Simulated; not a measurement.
# Layer-resolved density of states of 1T-MnSeTe under Ga₂S₂

The density of states of 1T-MnSeTe under Ga₂S₂, projected onto the atoms of each layer (LDA, 24 × 24 k-points in the plane). Symbols along the top name the layers, the dashed line is the Fermi level. The brightest or darkest 1 % of values share one colour.

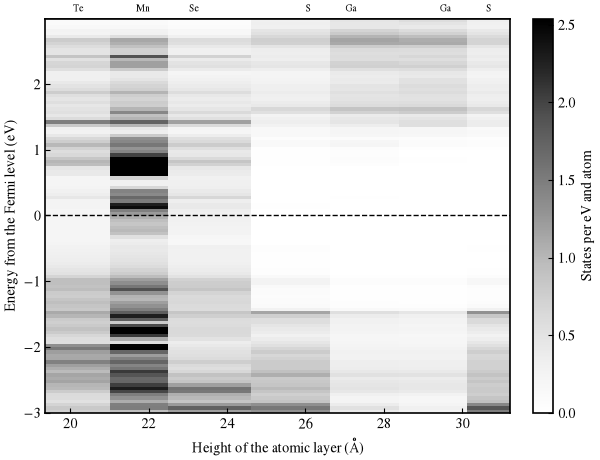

Within 1 eV of the Fermi level the Mn layer at 21.9 Å has the most states, 1.46 per eV and atom, and several layers, among them the Ga one at 29.6 Å, the fewest, 0.01. Spin–orbit coupling is left out. Both sheets share one cell in the plane, so at least one of them is strained.

Unless a measurement is named, the values are calculated.

Measured cost: 4 min on 4 threads of Arm Neoverse V2, shared host (SCF, bands and DOS, LDA, spin-polarised, MnGa2TeSeS2, 7 atoms, k-mesh 24×24×1, cutoff 420 eV).
